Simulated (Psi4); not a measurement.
# C3H5Br (allyl bromide): CAM-B3LYP/6-31G(d) (spherical functions)

What is the vertical singlet–triplet gap of C3H5Br (allyl bromide) at CAM-B3LYP/6-31G* (spherical functions)? 

The results are computed with Psi4 1.11.

2 further runs of the same task are left out: 1 that didn't finish, 1 set aside as unsound or not needed.

## Step 1: The molecule

C3H5Br: 9 atoms, total charge 0, spin state singlet. As SMILES, `C=CCBr`. Geometry: relaxed at PBE0-D4/def2-TZVP. This is one conformer, not always the lowest.

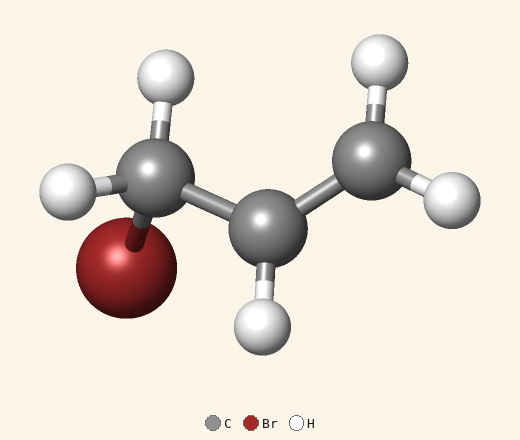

Viewed from a chosen angle; carbon grey, bromine red, hydrogen white.

## Step 2: The energy at CAM-B3LYP/6-31G(d) (spherical functions)

job.py reads:

```python
import psi4

psi4.set_memory('2200 MB')
psi4.set_num_threads(1)
psi4.set_output_file('run.log', False)

mol = psi4.geometry("""
0 1
C     -0.305200     1.320240    -0.458070
C      0.342750     0.164230    -0.422840
C      0.141850    -0.848590     0.635190
Br    -0.595010    -2.504330    -0.115360
H     -0.120070     2.048660    -1.238240
H     -1.044080     1.578130     0.294020
H      1.069630    -0.080720    -1.192280
H     -0.565270    -0.521580     1.394200
H      1.075430    -1.156050     1.103410
symmetry c1
no_reorient
no_com
""")

psi4.set_options({
    'basis': '6-31G*',
    'puream': True,
    'e_convergence': 1e-09,
    'd_convergence': 1e-08,
    'scf_type': 'pk',
    'dft_radial_points': 99,
    'dft_spherical_points': 590,
})

result, w = psi4.energy('CAM-B3LYP', return_wfn=True)
psi4.oeprop(w, 'MULLIKEN_CHARGES', 'LOWDIN_CHARGES', 'MAYER_INDICES', title='CAM-B3LYP')
print(f'total energy {result:.8f} hartree = {result * 27.211386:.5f} eV')
```

The run is started by

```
$ python job.py
```

run.log (excerpt; [...] marks lines left out):

```text
[...]
  Running in c1 symmetry.
[...]
  Nuclear repulsion =  218.624762310607196
[...]
  Multiplicity = 1
[...]
  Nalpha       = 29
  Nbeta        = 29
[...]
    Number of basis functions: 84
[...]
   @RKS iter   1: -2690.84154746839113   -1.70437e+00   1.72056e-02 DIIS/ADIIS
[...]
   @RKS iter  12: -2691.19697990523082   -1.36424e-12   4.35065e-09 DIIS
[...]
    Orbital Energies [Eh]
    ---------------------
    Doubly Occupied:
       1A   -482.869333     2A    -62.558887     3A    -56.380137
       4A    -56.376444     5A    -56.376387     6A    -10.313488
       7A    -10.272915     8A    -10.261679     9A     -8.766848
      10A     -6.598548    11A     -6.585632    12A     -6.585423
      13A     -2.694334    14A     -2.690710    15A     -2.690546
      16A     -2.680385    17A     -2.680383    18A     -0.916063
      19A     -0.846109    20A     -0.748857    21A     -0.647074
      22A     -0.562014    23A     -0.519883    24A     -0.490008
      25A     -0.447732    26A     -0.434412    27A     -0.344761
      28A     -0.334900    29A     -0.324806
[...]
  @RKS Final Energy: -2691.19697990523082
   => Energetics <=
    Nuclear Repulsion Energy =            218.6247623106071956
    One-Electron Energy =               -4173.4512036641262966
    Two-Electron Energy =                1348.1490399245649314
    DFT Exchange-Correlation Energy =     -84.5195784762769904
    Empirical Dispersion Energy =           0.0000000000000000
    VV10 Nonlocal Energy =                  0.0000000000000000
    Total Energy =                      -2691.1969799052308190
[...]
 Multipole Moments:
 ------------------------------------------------------------------------------------
     Multipole            Electronic (a.u.)      Nuclear  (a.u.)        Total (a.u.)
 ------------------------------------------------------------------------------------
 L = 1.  Multiply by 2.5417464519 to convert [e a0] to [Debye]
 Dipole X            :         36.8532433          -36.5346610            0.3185823
 Dipole Y            :        155.6617662         -154.8967498            0.7650164
 Dipole Z            :          9.9973574           -9.7336202            0.2637372
 Magnitude           :                                                    0.8696563
[...]
  Mulliken Charges: (a.u.)
   Center  Symbol    Alpha    Beta     Spin     Total
       1     C     3.16347  3.16347  0.00000 -0.32693
       2     C     3.02090  3.02090  0.00000 -0.04179
       3     C     3.18679  3.18679  0.00000 -0.37359
       4    BR    17.55634 17.55634  0.00000 -0.11267
       5     H     0.42215  0.42215  0.00000  0.15571
       6     H     0.42585  0.42585  0.00000  0.14830
       7     H     0.42215  0.42215  0.00000  0.15570
       8     H     0.40256  0.40256  0.00000  0.19487
       9     H     0.39980  0.39980  0.00000  0.20040
   Total alpha = 29.00000, Total beta = 29.00000, Total charge = -0.00000
[...]
```

Standard output:

```text
total energy -2691.19697991 hartree = -73231.19982 eV
```

Run time: 29 s. Hardware: 1 thread of AMD EPYC 7R43 (Zen 3), shared host; peak memory 1.3 GiB.

## Step 3: The triplet: energy and gradient at UCAM-B3LYP/6-31G(d) (spherical functions)

c3h5br.in reads:

```
memory 2.2 GB

molecule {
  0 3
  C
  C 1 r2
  C 2 r3 1 a3
  Br 3 r4 2 a4 1 d4
  H 1 r5 2 a5 3 d5
  H 1 r6 5 a6 2 d6
  H 2 r7 1 a7 5 d7
  H 3 r8 2 a8 7 d8
  H 3 r9 8 a9 2 d9

  r2 = 1.325685
  r3 = 1.478375
  a3 = 123.36732
  r4 = 1.961572
  a4 = 110.82344
  d4 = 116.3733
  r5 = 1.083298
  a5 = 121.46375
  d5 = 178.81912
  r6 = 1.085399
  a6 = 117.10331
  d6 = 179.97323
  r7 = 1.086459
  a7 = 120.31692
  d7 = -0.81512
  r8 = 1.087681
  a8 = 112.44441
  d8 = 177.51508
  r9 = 1.08873
  a9 = 110.01517
  d9 = 126.40479
  units angstrom
  symmetry c1
}

set {
  basis 6-31G*
  reference uks
  puream true
  e_convergence 1e-09
  d_convergence 1e-08
  scf_type pk
  dft_radial_points 99
  dft_spherical_points 590
  maxiter 100
}

result, w = gradient("cam-b3lyp", return_wfn=True)
oeprop(w, "MULLIKEN_CHARGES", "QUADRUPOLE", "LOWDIN_CHARGES")
```

The run is started by

```
$ psi4 -n 1 c3h5br.in c3h5br.out
```

c3h5br.out (excerpt; [...] marks lines left out):

```text
[...]
  Running in c1 symmetry.
[...]
  Nuclear repulsion =  218.624725282267804
[...]
  Multiplicity = 3
[...]
  Nalpha       = 30
  Nbeta        = 28
[...]
    Number of basis functions: 84
[...]
   @UKS iter   1: -2690.52579206667633   -1.38861e+00   1.75295e-02 ADIIS/DIIS
[...]
   @UKS iter  20: -2691.03945272957480   -2.27374e-12   6.76661e-09 DIIS
[...]
   @S^2 Observed:                2.008775486E+00
[...]
  @UKS Final Energy: -2691.03945272957480
   => Energetics <=
    Nuclear Repulsion Energy =            218.6247252822678035
    One-Electron Energy =               -4173.4003519822199451
    Two-Electron Energy =                1348.2963729898951897
    DFT Exchange-Correlation Energy =     -84.5601990195179098
    Empirical Dispersion Energy =           0.0000000000000000
    VV10 Nonlocal Energy =                  0.0000000000000000
    Total Energy =                      -2691.0394527295748048
[...]
  -Total Gradient:
     Atom            X                  Y                   Z
    ------   -----------------  -----------------  -----------------
       1       -0.004460302780    -0.000859370465     0.197707476821
       2        0.007652194938     0.015206213915    -0.205528839914
       3        0.019880779043    -0.021633010502     0.022256482793
       4       -0.022362024110     0.003777354989    -0.013967627095
       5       -0.000706359972     0.001531781146     0.002108138202
       6       -0.000063187995    -0.001724483450     0.001775040766
       7        0.000305643626     0.001282170049    -0.001380315269
       8        0.001047216833     0.001238101564     0.000662462141
       9       -0.001293015471     0.001178024849    -0.003629660163
[...]
  Mulliken Charges: (a.u.)
   Center  Symbol    Alpha    Beta     Spin     Total
       1     C     3.70875  2.62037  1.08838 -0.32911
       2     C     3.48566  2.55182  0.93384 -0.03748
       3     C     3.15592  3.22494 -0.06901 -0.38086
       4    BR    17.65445 17.47910  0.17535 -0.13355
       5     H     0.39068  0.44597 -0.05529  0.16336
       6     H     0.39304  0.44738 -0.05434  0.15958
       7     H     0.39388  0.44139 -0.04750  0.16473
       8     H     0.40596  0.40512  0.00085  0.18892
       9     H     0.41165  0.38393  0.02772  0.20442
   Total alpha = 30.00000, Total beta = 28.00000, Total charge =  0.00000
[...]
```

It took 85 s on 1 thread of AMD EPYC 7R43 (Zen 3), shared host; peak memory 1.3 GiB.

## Step 4: Results

Level: CAM-B3LYP/6-31G* (spherical functions).

| quantity | value |
| --- | --- |
| singlet: total energy | -2691.19698 Eh |
| singlet: dipole moment | 2.21 D |
| singlet: HOMO energy | -8.84 eV |
| singlet: LUMO energy | 0.72 eV |
| singlet: HOMO–LUMO gap | 9.56 eV |
| triplet: total energy | -2691.03945 Eh |
| triplet: dipole moment | 2.64 D |
| triplet: HOMO energy (highest over α and β) | -4.75 eV |
| triplet: LUMO energy (lowest over α and β) | -3.15 eV |
| triplet: ⟨S²⟩ | 2.009 |
| triplet: largest force on an atom | 10.605 eV/Å |
| vertical energy of the triplet above the singlet | 4.287 eV |

At this shape the triplet lies 4.29 eV (414 kJ/mol) above the singlet.
